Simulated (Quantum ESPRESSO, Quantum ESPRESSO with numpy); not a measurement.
# K3SeF (invented, antiperovskite type): Seebeck coefficient, 600 K against p-type doping, fitted and tested on a withheld row

System: K3SeF (invented, antiperovskite type), 1 F, 1 Se and 3 K in the cell, space group Pm-3m. Cell as run: a = 6.173, b = 6.173, c = 6.173 Å, angles 90.0, 90.0, 90.0°, 5 atoms. From the study “Band extrema and thermoelectric coefficients of K3SeF (invented, antiperovskite type)”.

Method: DFT PBE, scalar-relativistic, plane waves, GBRV ultrasoft pseudopotentials (Quantum ESPRESSO 7.5). Settings shared by all rows: cutoff 45 Ry. The valence top is 3-fold degenerate, so holes have several branches whose masses depend on direction. Spin–orbit coupling, left out here, would split a branch off, which lowers the hole density of states and the p-type Seebeck coefficient. Semilocal functionals usually give gaps that are too small, and light masses that are too light along with them. Spin–orbit coupling is left out, which can shift and split bands of the heavier elements. The structure was built on a prototype and is not known to exist; its stability against other structures was not tested.

Mean of the diagonal.

Computed values, one withheld:

```csv
p-type doping (cm⁻³),"Seebeck coefficient, 600 K (μV/K)"
1.000e17,1005.5
1.000e18,?
3.000e18,712.4
1.000e19,608.6
3.000e19,514.0
1.000e20,410.3
3.000e20,315.9
1.000e21,212.5
```

What Seebeck coefficient, 600 K should the row at p-type doping = 1.000e18 cm⁻³ hold? Fit a suitable law to the other rows.

**Law.** For a non-degenerate semiconductor the Seebeck coefficient moves by (k/e) ln 10 = 198 μV/K for each decade of carriers, a straight line in log10 n. Only rows with |S| over 200 μV/K (a picked bound, near the onset of degeneracy) and past any maximum of |S| are used. In symbols, S = c0 + c1 log10 n, with Seebeck coefficient, 600 K in μV/K.

**Fit.** Least squares on 7 rows: the means are 19.3473 for log10 n and 539.886 for the value; the sums about the means are Sxx = 10.8383 and Sxy = -2148.99. So c1 = Sxy/Sxx = -198.276 and c0 = 539.886 − c1 × 19.3473 = 4375.99.

```csv
p-type doping (cm⁻³),log10 n,computed,fit,computed − fit
1.000e17,17,1005.5,1005.30,0.20
3.000e18,18.477,712.4,712.44,-0.04
1.000e19,19,608.6,608.75,-0.15
3.000e19,19.477,514.0,514.17,-0.17
1.000e20,20,410.3,410.47,-0.17
3.000e20,20.477,315.9,315.89,0.01
1.000e21,21,212.5,212.19,0.31
```

The slope is -198 μV/K a decade, 100 % of the non-degenerate 198.

**Prediction.** At p-type doping = 1.000e18 cm⁻³, log10 n = 18, so the law predicts 807.02 μV/K. The computed value is 807.0 μV/K, within one unit of its last digit of the prediction. The row lies between fitted rows, so this is an interpolation. The miss is of the size of the rounding of the printed values.

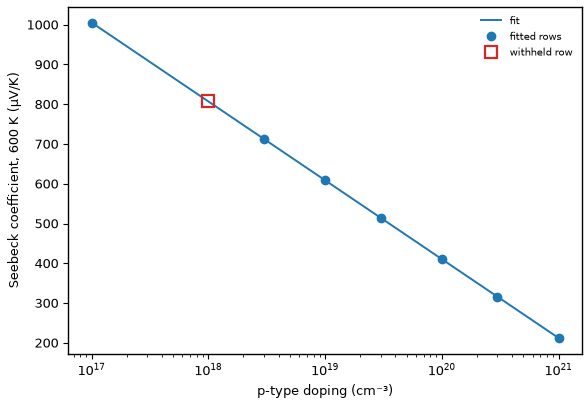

The rows, the fitted law and the withheld row.

Wall times in the study that this comes from, which may hold more runs than are used here (Quantum ESPRESSO's pw.x, PBE, K3SeF, 5 atoms, cutoff 45 Ry), all on 4 MPI ranks of AMD EPYC 9R14 (Zen 4), shared host:

| run | k-mesh | dense mesh | runs | wall time |
| --- | --- | --- | --- | --- |
| SCF | 4×4×4 | – | 2 | 22 to 30 s each |
| cell relaxation | 4×4×4 | – | 1 | 5.1 min |
| states at fixed density | 8×8×8 | 8×8×8 | 1 | 35 s |
| bands at fixed density | – | – | 2 | 53 to 96 s each |

Each time is that of one step. Some steps read the files of earlier runs, which need not all be listed here.

[Launcher and loader lines and one remark on files are left out of these logs.]

[Logs are printed without paths, hosts, clocks, repeated set-up lines and the standing remarks that a program may print on its own settings, such as how far it seeks lower states.]

[Hosts, paths, dates, database ids (printed as entryN), source tags and the programs' standing remarks are cut or masked in the printed files.]
